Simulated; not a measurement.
# The 1T-PtSe2 bilayer (AA) between two gates

Aim: screening and gap of the neutral 1T-PtSe2 bilayer (AA) between oppositely charged gates.

Program: an electronic-structure code. Level of theory: plane-wave DFT, PBE-D3(BJ), built-in PAW, in the first sound run; inputs show where later runs differ. Results are calculated unless marked as measured.

### 1. The structure

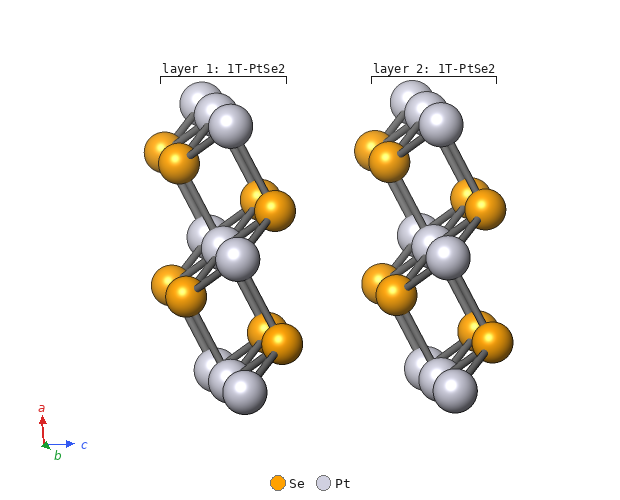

Start, viewed from the side, with the c axis across the page; selenium orange, platinum light grey. 2×2×1 cells are drawn. Some periodic images of atoms are drawn too.

The cell holds 6 atoms: 4 Se and 2 Pt. Its edges and angles: a = 3.750 Å, b = 3.750 Å, c = 46.235 Å, α = 90.0°, β = 90.0°, γ = 120.0°. Regions: layer 1: 1T-PtSe2, 3 atoms (2 Se and 1 Pt); layer 2: 1T-PtSe2, 3 atoms (2 Se and 1 Pt). Vacuum lies along c.

### 2. Relaxation

The starting cell is a guess, so the in-plane lattice and the atoms are relaxed first, with the slab cut off from its images along the normal.

Input file input.yaml:

```yaml
crystal:
  lattice:
    - [3.75, 0.0, 0.0]
    - [-1.875, 3.2475952642, 0.0]
    - [0.0, 0.0, 46.23543559]
  atoms:
    - { symbol: Se, position: [0.6666666667, 0.3333333333, 0.4174287482] }
    - { symbol: Pt, position: [0.0, 0.0, 0.4419523389] }
    - { symbol: Se, position: [0.3333333333, 0.6666666667, 0.4664759295] }
    - { symbol: Se, position: [0.6666666667, 0.3333333333, 0.5335240705] }
    - { symbol: Pt, position: [0.0, 0.0, 0.5580476611] }
    - { symbol: Se, position: [0.3333333333, 0.6666666667, 0.5825712518] }
  periodic: [true, true, false]
kpoints:
  mp_grid: { grid: [12, 12, 1] }
hamiltonian:
  xc: pbe
  dispersion: d3bj
scf:
  occupations: { method: fermi_dirac, width: 0.05 }
  convergence: { dr2_threshold: 1.0e-09 }
relax:
  f_tol: 0.004
  max_steps: 90
  cell: {}
output:
  write_potential: true
  write_density: true
  volumetric_format: npy
```

Command:

```console
dft run input.yaml --threads 4 --pin off --max-ram 8192MiB --backend cpu --events-out ev --progress --plain --runs-dir out
```

Numbers of over 12 decimals in the logs are rounded to 6 here.

What it wrote:

```text
Warning: relax.cell: scf.convergence.dr2_threshold = 1e-9 eV is looser than the 1.92920717431e-10 eV advised for a relaxation that steers and ends on the stress (1e-10 eV for each atom of the cell: 6, times the square of relax.cell.stress_2d_tol = 0.05 N/m over 17.6 Å (the atoms' height at the walk's start and 5 Å past either face), 2.835e-2 GPa, over a crystal's default 0.05). What an SCF threshold leaves in a stress goes as its square root, and in the free energy as the threshold itself, and one threshold admits the most on a small cell: [figures from the program's tests cut] Set scf.convergence.dr2_threshold to 1.92920717431e-10 eV or tighter. [rest of the remark cut]
Engine: dft, x86_64-unknown-linux-gnu
Pseudopotentials: kind: paw
Pseudopotential: Se, paw, valence charge 16, recommended cutoff 420 eV (normal), Se.paw
Pseudopotential: Pt, paw, valence charge 18, recommended cutoff 420 eV (normal), Pt.paw
Functional definition: PBE
  parameter kappa = 0.804
  parameter beta = 0.066725
  exchange = pbe_x(kappa = kappa, mu = beta*pi^2/3)
  correlation = pbe_c(beta = beta)
Crystal: 6 atoms, lattice volume = 563.077 Å³
Basis set: ecut = 420 eV, 11087 PW (Γ), exchange–correlation on 54×54×640 points (8 copies of the dense FFT grid, shifted against one another)
Bands: 60, of which v1, the nominal top of the filled ones, is band 50 counted from 1 (49 counted from 0)
Symmetry: 12 space group operations
Space group: P-3m1 (ITA 164), of the structure as read, at distance tolerance 8.3e-5 Å
k-points: 19 of 144
Non-local potential: Se, projectors of the file, l = 0: 2, l = 1: 2, l = 2: 3, l = 3: 1
Non-local potential: Pt, projectors of the file, l = 0: 3, l = 1: 2, l = 2: 2, l = 3: 1
PAW form: soft (Blöchl's): semilocal exchange-correlation on the pseudo side does not see the compensation charge
PAW one-centre angular grid: Se, 590 points (default); XC on 64 Gauss nodes
PAW one-centre angular grid: Pt, 590 points (default); XC on 64 Gauss nodes
Initial density: superposition of atomic densities (neutral atoms: chi_scale 0, normalization atom), corrected by the library's trained network
Initial wavefunctions: pseudopotential atomic-orbital guess
Functional: x = pbe(κ = 0.804, μ = 0.219515), c = pbe(β = 0.066725)
SCF iter   1: F=—  HF=-46926.194298 eV  |F-HF|=—  |Δ(HF+E_count)|=         —  Δρ=1.65e-3  dr2=2.86e-2  ethr=1.77e-3  ⟨swp⟩=14.4  Hψ=6490  notcnv=0  defer=14
preconditioner: auto → Resta (q_TF=auto, 2.045 Å⁻¹)  ε∞=2.1  [insulator: Δε(μ)=0.683 eV  Ē_g=10.028 eV  σ=0.050 eV  W_gap=1.00  n_scr=84 (ndim 8)  ℏωp=10.4 eV  f_vac=0.760  D(μ)=0.01/eV (n_scr^D=0)  ε∞_Penn≈2.1  vacuum switching on, ρ_ref=7.3e-3 e/Å³]
SCF iter   2: F=—  HF=-46926.178196 eV  |F-HF|=—  |Δ(HF+E_count)|=   1.61e-2  Δρ=9.72e-4  dr2=2.32e-2  ethr=2.86e-5  ⟨swp⟩=4.0  Hψ=3014  notcnv=0  defer=71
SCF iter   3: F=—  HF=-46926.177028 eV  |F-HF|=—  |Δ(HF+E_count)|=   1.17e-3  Δρ=6.13e-4  dr2=1.07e-2  ethr=2.32e-5  ⟨swp⟩=3.0  Hψ=1715  notcnv=0  defer=71
SCF iter   4: F=—  HF=-46926.176271 eV  |F-HF|=—  |Δ(HF+E_count)|=   7.56e-4  Δρ=2.77e-4  dr2=1.46e-3  ethr=1.07e-5  ⟨swp⟩=2.1  Hψ=1409  notcnv=0  defer=71
SCF iter   5: F=—  HF=-46926.176275 eV  |F-HF|=—  |Δ(HF+E_count)|=   3.80e-6  Δρ=6.62e-5  dr2=6.57e-5  ethr=1.46e-6  ⟨swp⟩=2.8  Hψ=1637  notcnv=0  defer=71
SCF iter   6: F=—  HF=-46926.176295 eV  |F-HF|=—  |Δ(HF+E_count)|=   1.95e-5  Δρ=2.44e-5  dr2=3.01e-6  ethr=6.57e-8  ⟨swp⟩=3.2  Hψ=1910  notcnv=0  defer=71
SCF iter   7: F=—  HF=-46926.176428 eV  |F-HF|=—  |Δ(HF+E_count)|=   1.33e-4  Δρ=9.64e-6  dr2=5.83e-7  ethr=3.01e-9  ⟨swp⟩=3.9  Hψ=2840  notcnv=0  defer=72
SCF iter   8: F=—  HF=-46926.176428 eV  |F-HF|=—  |Δ(HF+E_count)|=   3.71e-7  Δρ=2.30e-6  dr2=3.12e-8  ethr=5.83e-10  ⟨swp⟩=3.0  Hψ=1786  notcnv=0  defer=72
SCF iter   9: F=—  HF=-46926.176428 eV  |F-HF|=—  |Δ(HF+E_count)|=   2.60e-8  Δρ=5.00e-7  dr2=2.01e-9  ethr=3.12e-11  ⟨swp⟩=3.5  Hψ=2406  notcnv=0  defer=72
SCF iter  10: F=-46926.176428 eV  HF=-46926.176428 eV  |F-HF|=1.95e-9  |Δ(HF+E_count)|=   4.79e-9  Δρ=1.42e-7  dr2=8.53e-11  ethr=1.00e-12  ⟨swp⟩=12.3  Hψ=8339  notcnv=0
SCF 1 converged in 10 iterations: F = -46926.176428 eV  dr2 = 8.53e-11
  greatest PAW one-centre occupation: 1.000 electrons in one spin orbital (limit 2), on the Pt atom at site 4 (counted from 0), in its partial waves of l = 0
relax step   1: F+E_penalty+E_count = -46926.17642798 eV  Δ(F+E_penalty+E_count) = +0.000e0 eV  max|allowed force component| = 2.160e0 eV/Å  Δτ_max = 0.0000 Å  P = +10.863 N/m  Ω = 563.077 Å³  fix = [c, alpha, beta]  reactions: c +0.000 N/m  (10 SCF iters, accepted)
Crystal: 6 atoms, lattice volume = 566.117 Å³
Basis set: ecut = 420 eV, 11111 PW (Γ), exchange–correlation on 54×54×640 points (8 copies of the dense FFT grid, shifted against one another)
Initial density: handed on by an earlier stage of this run
Initial wavefunctions: those handed on with the density
iter 1 solved again at ethr=1.22e-4 eV; its pass at ethr=3.10e-3 eV (dr2=1.22e-1 eV) is discarded
SCF iter   1: F=—  HF=-46926.886662 eV  |F-HF|=—  |Δ(HF+E_count)|=         —  Δρ=6.07e-3  dr2=1.23e-1  ethr=1.22e-4  ⟨swp⟩=4.1  Hψ=6272  notcnv=0
preconditioner: auto → LDOS  [insulator: Δε(μ)=0.378 eV  Ē_g=9.422 eV  σ=0.050 eV  W_gap=0.96  n_scr=84 (ndim 8)  ℏωp=10.4 eV  f_vac=0.753  D(μ)=0.10/eV (n_scr^D=2)  ε∞_Penn≈2.2  β→1.0]
SCF iter   2: F=—  HF=-46926.917786 eV  |F-HF|=—  |Δ(HF+E_count)|=   3.11e-2  Δρ=3.98e-3  dr2=2.61e-1  ethr=1.22e-4  ⟨swp⟩=5.1  Hψ=2821  notcnv=0  defer=1
preconditioner: auto → Resta (q_TF=auto, 2.044 Å⁻¹)  ε∞=2.2  [insulator: Δε(μ)=0.534 eV  Ē_g=9.337 eV  σ=0.050 eV  W_gap=0.99  n_scr=84 (ndim 8)  ℏωp=10.4 eV  f_vac=0.754  D(μ)=0.02/eV (n_scr^D=0)  ε∞_Penn≈2.2  vacuum switching on, ρ_ref=6.3e-3 e/Å³  β→0.5]
SCF iter   3: F=—  HF=-46926.871079 eV  |F-HF|=—  |Δ(HF+E_count)|=   4.67e-2  Δρ=1.72e-3  dr2=3.53e-2  ethr=1.22e-4  ⟨swp⟩=4.7  Hψ=2667  notcnv=0  defer=49
SCF iter   4: F=—  HF=-46926.869299 eV  |F-HF|=—  |Δ(HF+E_count)|=   1.78e-3  Δρ=8.05e-4  dr2=1.57e-2  ethr=3.53e-5  ⟨swp⟩=2.6  Hψ=1534  notcnv=0  defer=55
SCF iter   5: F=—  HF=-46926.868145 eV  |F-HF|=—  |Δ(HF+E_count)|=   1.15e-3  Δρ=3.08e-4  dr2=3.02e-4  ethr=1.57e-5  ⟨swp⟩=2.0  Hψ=1338  notcnv=0  defer=55
SCF iter   6: F=—  HF=-46926.868253 eV  |F-HF|=—  |Δ(HF+E_count)|=   1.08e-4  Δρ=1.17e-4  dr2=5.13e-5  ethr=3.02e-7  ⟨swp⟩=3.3  Hψ=1981  notcnv=0  defer=55
SCF iter   7: F=—  HF=-46926.868324 eV  |F-HF|=—  |Δ(HF+E_count)|=   7.18e-5  Δρ=4.01e-5  dr2=1.02e-5  ethr=5.13e-8  ⟨swp⟩=3.1  Hψ=1912  notcnv=0  defer=55
[...]
SCF iter   8: F=—  HF=-46926.923603 eV  |F-HF|=—  |Δ(HF+E_count)|=   4.97e-5  Δρ=8.88e-6  dr2=2.41e-7  ethr=9.45e-9  ⟨swp⟩=3.3  Hψ=1953  notcnv=0  defer=55
SCF iter   9: F=—  HF=-46926.923732 eV  |F-HF|=—  |Δ(HF+E_count)|=   1.29e-4  Δρ=2.38e-6  dr2=1.69e-8  ethr=2.41e-10  ⟨swp⟩=3.9  Hψ=2588  notcnv=0  defer=55
SCF iter  10: F=—  HF=-46926.923732 eV  |F-HF|=—  |Δ(HF+E_count)|=   3.18e-8  Δρ=5.31e-7  dr2=1.15e-9  ethr=1.69e-11  ⟨swp⟩=3.2  Hψ=1978  notcnv=0  defer=55
SCF iter  11: F=-46926.923732 eV  HF=-46926.923732 eV  |F-HF|=5.89e-10  |Δ(HF+E_count)|=   2.34e-9  Δρ=1.03e-7  dr2=7.40e-11  ethr=1.00e-12  ⟨swp⟩=11.4  Hψ=7977  notcnv=0
SCF 3 converged in 11 iterations: F = -46926.923732 eV  dr2 = 7.40e-11
relax step   3: F+E_penalty+E_count = -46926.92373175 eV  Δ(F+E_penalty+E_count) = -5.529e-2 eV  max|allowed force component| = 1.899e-1 eV/Å  Δτ_max = 0.1948 Å  P = +0.030 N/m  Ω = 556.236 Å³  energy of the carried Pulay correction = +3.368e-4 eV  fix = [c, alpha, beta]  reactions: c +0.000 N/m  (11 SCF iters, accepted)
[...]
relax step   4: F+E_penalty+E_count = -46926.92712343 eV  Δ(F+E_penalty+E_count) = -3.392e-3 eV  max|allowed force component| = 4.769e-2 eV/Å  Δτ_max = 0.0376 Å  P = -0.024 N/m  Ω = 558.305 Å³  energy of the carried Pulay correction = +2.345e-4 eV  fix = [c, alpha, beta]  reactions: c -0.000 N/m  (9 SCF iters, accepted)
[...]
relax step   5: F+E_penalty+E_count = -46926.92764267 eV  Δ(F+E_penalty+E_count) = -5.192e-4 eV  max|allowed force component| = 1.486e-2 eV/Å  Δτ_max = 0.0209 Å  P = +0.083 N/m  Ω = 558.496 Å³  energy of the carried Pulay correction = +2.251e-4 eV  fix = [c, alpha, beta]  reactions: c +0.000 N/m  (9 SCF iters, accepted)
[...]
relax step   6: F+E_penalty+E_count = -46926.92766410 eV  Δ(F+E_penalty+E_count) = -2.143e-5 eV  max|allowed force component| = 1.957e-3 eV/Å  Δτ_max = 0.0014 Å  P = +0.008 N/m  Ω = 558.594 Å³  energy of the carried Pulay correction = +2.202e-4 eV  fix = [c, alpha, beta]  reactions: c +0.000 N/m  (7 SCF iters, accepted)
Basis set: ecut = 420 eV, 10955 PW (Γ), exchange–correlation on 50×50×640 points (8 copies of the dense FFT grid, shifted against one another)
Initial wavefunctions: pseudopotential atomic-orbital guess (no wavefunctions were taken with the density)
iter 1 solved again at ethr=9.03e-7 eV; its pass at ethr=3.10e-3 eV (dr2=9.03e-4 eV) is discarded
SCF iter   1: F=—  HF=-46926.927383 eV  |F-HF|=—  |Δ(HF+E_count)|=         —  Δρ=6.93e-6  dr2=5.01e-8  ethr=9.03e-7  ⟨swp⟩=6.2  Hψ=10781  notcnv=0
eigensolver tolerance schedule: the retry pair's looser diagonalisation over-reported the residual by 18001.61 of it (diagonalisation noise at an unbounded share of the residual, at the tolerance the schedule requests for it); recorded, not acted on — ethr = c·dr2/N_el stays at c = 1.0e-1
preconditioner: auto → LDOS  [insulator: Δε(μ)=0.255 eV  Ē_g=9.587 eV  σ=0.050 eV  W_gap=0.85  n_scr=84 (ndim 8)  ℏωp=10.4 eV  f_vac=0.762  D(μ)=0.30/eV (n_scr^D=4)  ε∞_Penn≈2.2  β→1.0]
SCF iter   2: F=—  HF=-46926.927462 eV  |F-HF|=—  |Δ(HF+E_count)|=   7.91e-5  Δρ=4.29e-6  dr2=1.40e-7  ethr=5.01e-11  ⟨swp⟩=5.9  Hψ=4388  notcnv=0
SCF iter   3: F=—  HF=-46926.927462 eV  |F-HF|=—  |Δ(HF+E_count)|=   1.18e-8  Δρ=3.75e-6  dr2=1.51e-7  ethr=5.01e-11  ⟨swp⟩=3.0  Hψ=2445  notcnv=0
SCF iter   4: F=—  HF=-46926.927462 eV  |F-HF|=—  |Δ(HF+E_count)|=   1.47e-8  Δρ=1.36e-6  dr2=1.64e-8  ethr=5.01e-11  ⟨swp⟩=3.0  Hψ=1812  notcnv=0
SCF iter   5: F=—  HF=-46926.927462 eV  |F-HF|=—  |Δ(HF+E_count)|=  7.71e-10  Δρ=4.30e-7  dr2=5.10e-9  ethr=1.64e-11  ⟨swp⟩=2.3  Hψ=1554  notcnv=0
SCF iter   6: F=-46926.927462 eV  HF=-46926.927462 eV  |F-HF|=2.91e-10  |Δ(HF+E_count)|=  5.82e-11  Δρ=1.73e-7  dr2=5.00e-10  ethr=1.00e-12  ⟨swp⟩=15.6  Hψ=9029  notcnv=0
SCF 7 converged in 6 iterations: F = -46926.927462 eV  dr2 = 5.00e-10
relax step   7: F+E_penalty+E_count = -46926.92746173 eV  Δ(F+E_penalty+E_count) = +2.024e-4 eV  max|allowed force component| = 1.958e-3 eV/Å  Δτ_max = 0.0000 Å  P = +0.005 N/m  Ω = 558.594 Å³  fix = [c, alpha, beta]  reactions: c +0.000 N/m  stress off target by 5.11e-3 N/m on what of the cell is left free  SCF on the basis re-selected at this cell (its energy is not comparable with the rows above)  (6 SCF iters)
basis re-selected at this cell: Δ(F+E_penalty+E_count) = +2.024e-4 eV, ΔP = -0.003 N/m vs the last step (what re-selecting the basis moved, of the pressure what is left beyond the Pulay correction that the steps carried, after the strain that the cell walked since its last selection, with what the two solves' SCF thresholds leave and, on support functions, any second-order correction that the steps lacked; it is no measure of the basis error at this ecutwfc). The dense FFT grid was sized anew with the basis: this SCF ran on 25×25×320 points, the steps before it on 27×27×320, so part of this shift can come from that change (see relax.cell in the input reference). [rest of the remark cut]
SCF converged after 6 iterations
Free energy (F): -46926.927462 eV
Harris-Foulkes:  -46926.927462 eV  (|F-HF|=2.91e-10)
Internal energy: -46926.924120 eV  (E = F + TS)
E sigma→0 (E₀):  -46926.925791 eV
Entropy (-TS):   -0.003342 eV (-0.557 meV/atom)
Fermi energy:    -4.691121 eV
--- Per-component energies (eV) ---
  E_band       = -3704.245377
  E_kinetic    = 1747.784483
  E_local      = -643866.560724  (includes V_loc(G=0)·N_el)
  E_nonlocal   = -1981.166017
  E_hartree    = 320550.412777
  E_xc         = -940.439519
  E_vxc        = -998.522711  (∫ρ·V_xc dr)
  E_paw        = -26555.764097  (= ΣΔE_a)
  E_vpaw       = 293.400590  (= ΣTr[D̂ρ^β])
  E_aug_tail   = -0.001979  (compensation charges beyond the density's cutoff)
  E_ewald      = 304121.119909
  E_disp       = -2.308953  (pairwise vdW)
  E_smearing   = -0.003342  (= −TS)
  E_closure    = 0.000000  (closes the sum)
  Σ components = -46926.927462   (vs F -46926.927462, Δ=0.00e0)
--- Forces (eV/Å), atoms counted from 1 ---
  atom   1  Se     0.00000000     0.00000000    -0.00123628
  atom   2  Pt     0.00000000    -0.00000000     0.00195769
  atom   3  Se     0.00000000    -0.00000000    -0.00101240
  atom   4  Se     0.00000000     0.00000000     0.00101240
  atom   5  Pt     0.00000000     0.00000000    -0.00195769
  atom   6  Se     0.00000000    -0.00000000     0.00123628
  max |Σ_I F_I| component: 3.47e-18 eV/Å
--- 2D stress c σ (N/m, compression-positive) ---
        0.005113       0.000000       0.000000
       -0.000000       0.005113       0.000000
        0.000000       0.000000       0.000000
  P = ½ c Tr σ = 0.0051 N/m
--- Band table (eV; the first three rows and the last of 19) ---
  k-point 0: bands = [... 46 lower, -6.0330, -5.7148, -5.7148, -5.0683, -3.1250, -3.1250, -2.5951, -2.5951, ... 6 higher]
  k-point 1: bands = [... 46 lower, -6.0312, -5.8153, -5.7045, -4.8170, -3.5325, -3.2539, -3.0780, -2.6760, ... 6 higher]
  k-point 2: bands = [... 46 lower, -6.1120, -5.8882, -5.7536, -5.1608, -3.9760, -3.6321, -3.4796, -2.8325, ... 6 higher]
  k-point 18: bands = [... 46 lower, -6.9930, -6.9930, -6.5495, -6.5495, -4.3654, -4.3654, -3.2116, -3.2116, ... 6 higher]
  the weakly bound empty levels are not read free of the cell's end (no_gap_told)
--- Relaxed structure (6 steps of the walk, 6 accepted, 1 SCFs on fresh bases) ---
  F+E_penalty+E_count = -46926.92746173 eV   max|allowed force component| = 1.958e-3 eV/Å   (the final SCF, on the basis selected at the relaxed cell)
  cell:  # Å, volume = 558.5942 Å³
    - [3.735041, 0, 0]
    - [-1.867521, 3.234641, 0]
    - [0, 0, 46.23543559]
  atoms:
    - { symbol: Se, position: [0.666667, 0.333333, 0.418014] }
    - { symbol: Pt, position: [2.1153354473093696e-18, 0, 0.446588] }
    - { symbol: Se, position: [0.333333, 0.666667, 0.474457] }
    - { symbol: Se, position: [0.666667, 0.333333, 0.525543] }
    - { symbol: Pt, position: [-2.1153354473092536e-18, 0, 0.553412] }
    - { symbol: Se, position: [0.333333, 0.666667, 0.581986] }
```

It took 2.6 min on 4 threads of AMD EPYC (Zen 3), shared host; peak memory 1.4 GiB; 8.7 min of CPU time.

The steps of the relaxation:

```csv
step,energy less that of the first step (eV),largest force component (eV/Å),volume (Å³)
1,0.0000,2.1601,563.08
2,-0.6920,0.2299,566.12
3,-0.7473,0.1899,556.24
4,-0.7507,0.0477,558.30
5,-0.7512,0.0149,558.50
6,-0.7512,0.0020,558.59
7*,-0.7510,0.0020,558.59
```

Relaxation steps marked * repeat the geometry before them on a plane-wave basis chosen anew for their cell, so energy and pressure can jump there.

The run keeps the 12 symmetry operations that it works with, so distortions that break them were not tested.

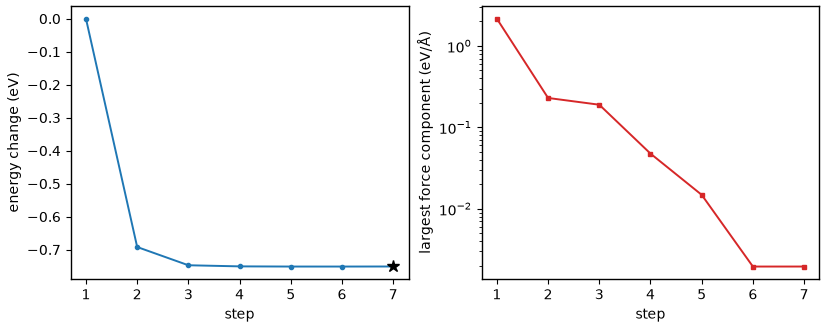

Energy and largest force along the relaxation. Stars mark steps on a basis chosen anew.

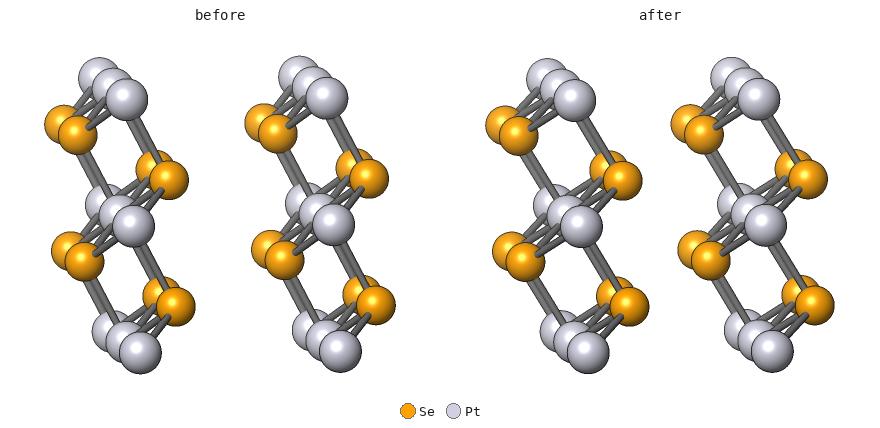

The structure before and after the relaxation, drawn at the same scale.

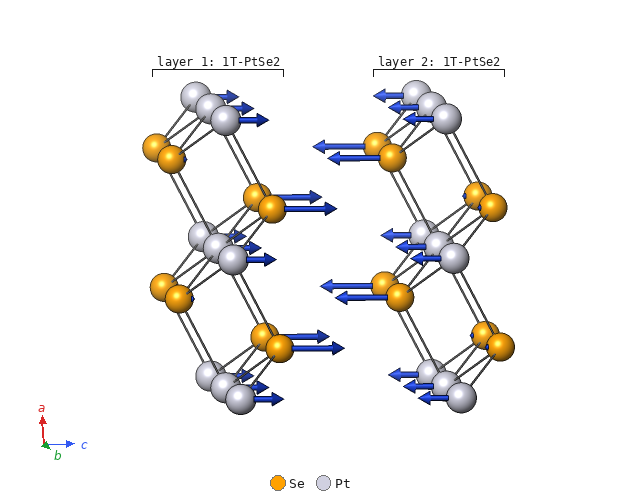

Displacements in the relaxation, exaggerated, measured against the changing cell; the longest in the cell stands for 0.37 Å. 2×2×1 cells are drawn. Some periodic images of atoms are drawn too.

```csv
cell as run,before,after,change
a (Å),3.750,3.735,-0.4 %
b (Å),3.750,3.735,-0.4 %
```

The atoms that moved most (Å, along periodic axes as changes of fractional coordinates times the final cell, across vacuum about the mean position):

```csv
atom,dx,dy,dz,length
Se3,0.000,0.000,0.369,0.369
Se4,0.000,0.000,-0.369,0.369
Pt5,0.000,0.000,-0.214,0.214
Pt2,0.000,0.000,0.214,0.214
Se1,0.000,0.000,0.027,0.027
Se6,0.000,0.000,-0.027,0.027
```

The relaxed structure:

```xyz
6
Lattice="3.7350 0.0000 0.0000 -1.8675 3.2346 0.0000 0.0000 0.0000 46.2354" Properties=species:S:1:pos:R:3
Se    1.8675    1.0782   19.3271
Pt    0.0000    0.0000   20.6482
Se    0.0000    2.1564   21.9367
Se    1.8675    1.0782   24.2987
Pt    0.0000    0.0000   25.5872
Se    0.0000    2.1564   26.9084
```

This step gave:

* energy at zero smearing: -46926.9258 eV

The lattice constant a goes from 3.750 to 3.735 Å.

(Part 1 of 3 ends here.)

[Logs are printed without paths, hosts, clocks, repeated set-up lines and the standing remarks that a program may print on its own settings, such as how far it seeks lower states.]

[Hosts, paths, dates, database ids (printed as entryN), source tags and the programs' standing remarks are cut or masked in the printed files.]

[Maps of the electrostatic potential energy from the program leave out the sawtooth potential of an applied field or a dipole correction, so their vacuum need not be flat; planar profiles and work functions include it.]
